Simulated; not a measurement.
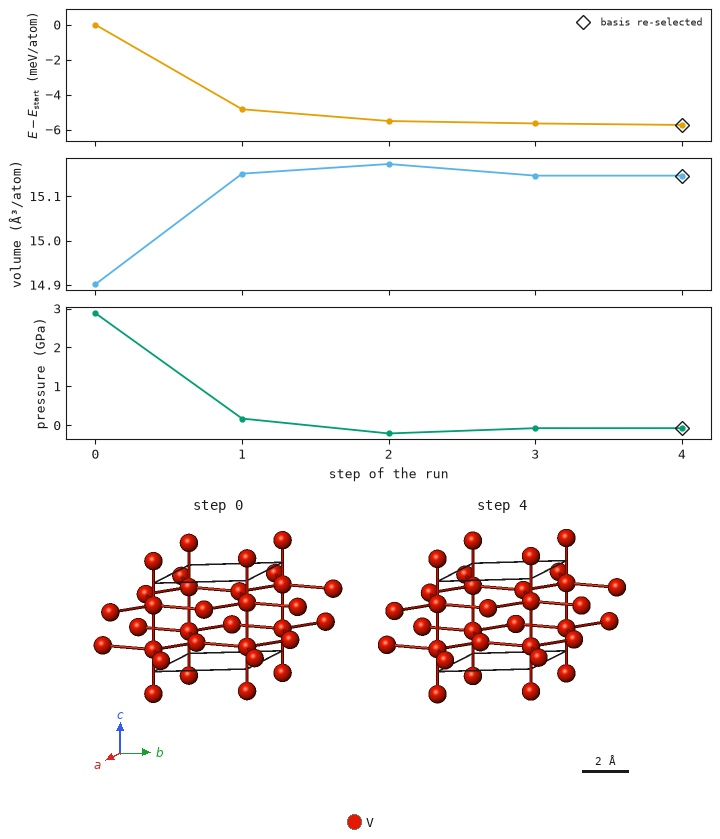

First and last geometry of a relaxation of solid V (built on the graphite_194 type) (coarse preliminary run), with the history of the run. Style: ball-and-stick. Shown: the cell of the calculation, slightly off an axis.

Case: graphite type (P6_3/mmc, No. 194).

Computed with DFT PBEsol, scalar-relativistic, plane waves, PAW. Settings: plane-wave cutoff 420 eV; k-point mesh 6 × 6 × 4; occupations gaussian; smearing width 0.1 eV; no spin polarisation; cell and atoms relaxed; force threshold 0.04 eV/Å; at most 70 steps.

What do the curves and the structures tell?

Answer. It converged. The atoms keep their places relative to the cell (all moves are under 0.005 Å). The volume changes by +1.6 %, with a = b 4.160 → 4.152 Å (−0.2 %), c 3.978 → 4.058 Å (+2.0 %). Some distances before and after: V–V 1.989 → 2.029 Å, V–V 2.402 → 2.397 Å. The space group stays P6_3/mmc (No. 194). Over 3 accepted moves (4 points after the start) the energy falls by 5.7 meV per atom. All forces vanish by symmetry, so only the cell relaxes. The pressure goes from 2.88 to −0.07 GPa. The SCF was repeated once at an unchanged geometry on a basis and grid sized afresh for the cell, which shifted the energy by 0.1 meV per atom at most. The run took roughly 6 core-seconds on a shared host.

Limits of the set-up: the k-point mesh is coarse for a cell with partly filled bands.
